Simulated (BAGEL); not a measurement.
# AlNH3O (SMILES [NH2][Al][OH]) at UHF/6-31G(d) (density fitting with qzvpp-jkfit, spherical functions)

Aim: the vertical ionisation energy of AlNH3O at UHF/6-31G* (density fitting with qzvpp-jkfit, spherical functions), from 2 runs. 

The calculation is run with BAGEL 1.2.2.

### Step 1. Starting point

AlNH3O: 6 atoms, total charge 0, spin state doublet. SMILES: `[NH2][Al][OH]`. Geometry: relaxed at PBE0-D4/def2-TZVP. This is one conformer, not always the lowest.

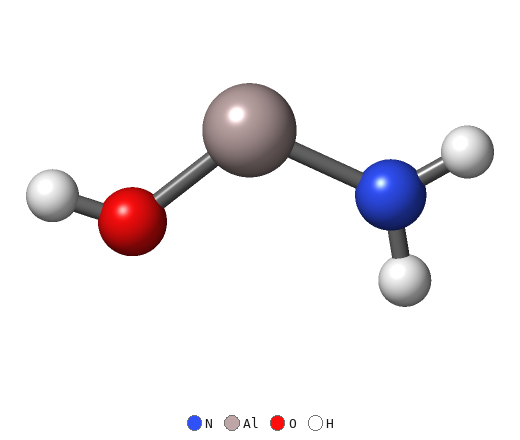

The structure, seen from a chosen angle (nitrogen blue, aluminium light grey, oxygen red, hydrogen white).

### Step 2. A single-point energy at UHF/6-31G(d) (density fitting with qzvpp-jkfit, spherical functions)

Input file job.json:

```json
{ "bagel" : [

{
  "title" : "molecule",
  "basis" : "6-31gs.json",
  "df_basis" : "qzvpp-jkfit",
  "angstrom" : "true",
  "geometry" : [
    { "atom" : "N", "xyz" : [   -0.923900,    0.240200,   -0.760800 ] },
    { "atom" : "Al", "xyz" : [    0.595200,    0.601300,    0.070700 ] },
    { "atom" : "O", "xyz" : [    1.194100,   -0.618500,    1.101200 ] },
    { "atom" : "H", "xyz" : [   -1.434300,   -0.623600,   -0.657200 ] },
    { "atom" : "H", "xyz" : [   -1.394700,    0.861600,   -1.396800 ] },
    { "atom" : "H", "xyz" : [    2.005700,   -0.525100,    1.596800 ] }
  ]
},
{ "title" : "uhf", "nopen" : 1 },
{ "title" : "print", "file" : "orbitals.molden", "orbitals" : "true" }

]}
```

The basis set 6-31G* is read from a file made from the Basis Set Exchange's data (not shown).

Launch:

```sh
$ BAGEL_NUM_THREADS=1 BAGEL job.json > job.out
```

Log:

```text
* using 1 threads per process

  ===============================================================
  ===============================================================

  *** Geometry ***

  { "atom" : "N", "xyz" : [     -1.745918,      0.453912,     -1.437704 ] },
  { "atom" : "Al", "xyz" : [      1.124765,      1.136292,      0.133604 ] },
  { "atom" : "O", "xyz" : [      2.256522,     -1.168796,      2.080966 ] },
  { "atom" : "H", "xyz" : [     -2.710434,     -1.178433,     -1.241928 ] },
  { "atom" : "H", "xyz" : [     -2.635601,      1.628188,     -2.639569 ] },
  { "atom" : "H", "xyz" : [      3.790224,     -0.992295,      3.017515 ] },

  Number of auxiliary basis functions:      336

  Since a DF basis is specified, we compute 2- and 3-index integrals:
    o Being stored without compression. Storage requirement is 0.007 GB

  Number of basis functions:       52
  Number of electrons      :       31

    * METHOD: MOLECULE                             0.09

  *** Open-shell HF ***

  === Nuclear Repulsion ===
    93.7312134343

      * DIIS with orbital gradients will be used.

  === UHF iteration (6-31gs.json) ===
      0       -372.64917907          0.07884734           0.03
      1       -372.85702775          0.05413887           0.03
      2       -372.94442384          0.03531057           0.03
      3       -373.00563015          0.00168962           0.03
      4       -373.00656561          0.00081574           0.03
      5       -373.00670515          0.00025980           0.03
      6       -373.00674711          0.00006668           0.03
      7       -373.00675309          0.00002145           0.03
      8       -373.00675425          0.00001039           0.03
      9       -373.00675462          0.00000386           0.03
     10       -373.00675468          0.00000158           0.03
     11       -373.00675469          0.00000060           0.03
     12       -373.00675470          0.00000028           0.03
     13       -373.00675470          0.00000017           0.03
     14       -373.00675470          0.00000010           0.03
     15       -373.00675470          0.00000006           0.03
     16       -373.00675470          0.00000002           0.03
     17       -373.00675470          0.00000001           0.03
    * SCF iteration converged.

    * S^2 (UHF) is 0.7529

    * Permanent dipole moment:
           (   -0.139486,    -0.457291,     0.142468) a.u.

    * METHOD: UHF                                  0.60

    * METHOD: PRINT                                0.01

  ===============================================================
```

Wall time 0.83 s (1 thread of Arm Neoverse V1, shared host).

### Step 3. The singlet cation at the same level

Input file input.json:

```json
{ "bagel" : [

{
  "title" : "molecule",
  "basis" : "6-31gs.json",
  "df_basis" : "qzvpp-jkfit",
  "angstrom" : true,
  "geometry" : [
    { "atom" : "N", "xyz" : [      -0.923900,       0.240200,      -0.760800 ] },
    { "atom" : "Al", "xyz" : [       0.595200,       0.601300,       0.070700 ] },
    { "atom" : "O", "xyz" : [       1.194100,      -0.618500,       1.101200 ] },
    { "atom" : "H", "xyz" : [      -1.434300,      -0.623600,      -0.657200 ] },
    { "atom" : "H", "xyz" : [      -1.394700,       0.861600,      -1.396800 ] },
    { "atom" : "H", "xyz" : [       2.005700,      -0.525100,       1.596800 ] }
  ]
},

{
  "title" : "hf",
  "charge" : 1
},

{
  "title" : "print",
  "file" : "orbitals.molden",
  "orbitals" : true
}

]}
```

The basis set 6-31G* is read from a file made from the Basis Set Exchange's data (not shown).

Launch:

```sh
$ BAGEL_NUM_THREADS=1 BAGEL input.json > input.out
```

Log:

```text
* using 1 threads per process

  ===============================================================
  ===============================================================

  *** Geometry ***

  { "atom" : "N", "xyz" : [     -1.745918,      0.453912,     -1.437704 ] },
  { "atom" : "Al", "xyz" : [      1.124765,      1.136292,      0.133604 ] },
  { "atom" : "O", "xyz" : [      2.256522,     -1.168796,      2.080966 ] },
  { "atom" : "H", "xyz" : [     -2.710434,     -1.178433,     -1.241928 ] },
  { "atom" : "H", "xyz" : [     -2.635601,      1.628188,     -2.639569 ] },
  { "atom" : "H", "xyz" : [      3.790224,     -0.992295,      3.017515 ] },

  Number of auxiliary basis functions:      336

  Since a DF basis is specified, we compute 2- and 3-index integrals:
    o Being stored without compression. Storage requirement is 0.007 GB

  Number of basis functions:       52
  Number of electrons      :       31

    * METHOD: MOLECULE                             0.09

  *** RHF ***

  === Nuclear Repulsion ===
    93.7312134343

      * DIIS with orbital gradients will be used.

  === RHF iteration (6-31gs.json) ===
      0       -372.44034708          0.03719477           0.01
      1       -372.58500484          0.02741465           0.01
      2       -372.72027416          0.00222328           0.01
      3       -372.72137938          0.00107667           0.01
      4       -372.72164914          0.00022020           0.01
      5       -372.72167223          0.00006751           0.01
      6       -372.72167607          0.00002363           0.01
      7       -372.72167656          0.00000620           0.01
      8       -372.72167659          0.00000200           0.01
      9       -372.72167659          0.00000101           0.01
     10       -372.72167659          0.00000037           0.01
     11       -372.72167659          0.00000016           0.01
     12       -372.72167659          0.00000005           0.01
     13       -372.72167659          0.00000001           0.01
     14       -372.72167659          0.00000001           0.01
    * SCF iteration converged.

    * Permanent dipole moment:
           (   -0.995877,    -2.001664,     0.365360) a.u.

    * METHOD: HF                                   0.28

    * METHOD: PRINT                                0.01

  ===============================================================
```

It took 0.5 s on 1 thread of Arm Neoverse V1, shared host.

### Step 4. What came out

At UHF/6-31G* (density fitting with qzvpp-jkfit, spherical functions):

| quantity | value |
| --- | --- |
| doublet AlNH3O: total energy | -373.00675 Eh |
| doublet AlNH3O: dipole moment | 1.27 D |
| doublet AlNH3O: ⟨S²⟩ | 0.753 |
| singlet cation: total energy | -372.72168 Eh |
| singlet cation: HOMO energy | -16.49 eV |
| singlet cation: LUMO energy | -7.19 eV |
| singlet cation: HOMO–LUMO gap | 9.30 eV |
| vertical ionisation energy (to the singlet cation) | 7.757 eV |

Removing an electron at fixed nuclei costs 7.76 eV (179 kcal/mol). Only the singlet of the ionised species was computed; a triplet could lie lower.
